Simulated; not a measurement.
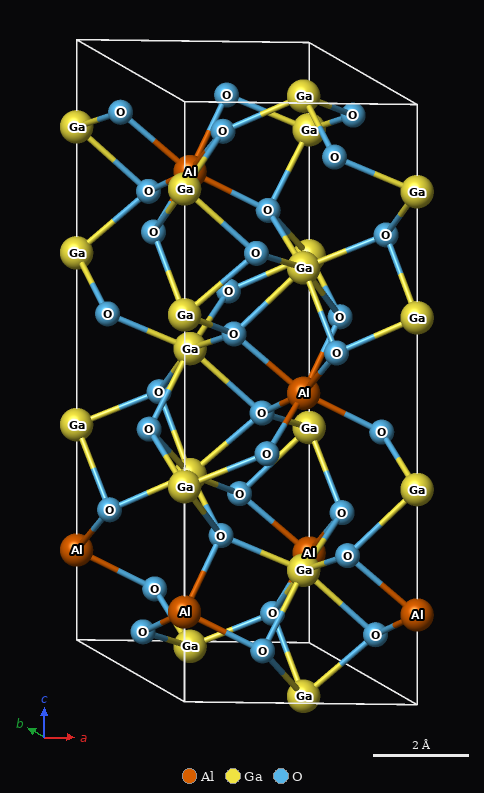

An orthographic ball-and-stick view of the structure, from a general direction. The outline marks the conventional unit cell.

AlGa3O6, space group R3 (No. 146), a = 4.93 Å, b = 4.93 Å, c = 13.33 Å, α = 90.00°, β = 90.00°, γ = 120.00°.

Level of theory and settings: difference of finished runs, DFT, PBE, plane waves, PAW, an energy cutoff of 420 eV.

### What does the calculation say: metal or gapped?

An insulator at this level, with a gap of 3.48 eV.

Its origin is a structure type filled with these elements by a generator (whether the compound takes this form wasn't checked). Earlier steps of the study may have refined or changed the cell and positions. It went into a calculation with the program.
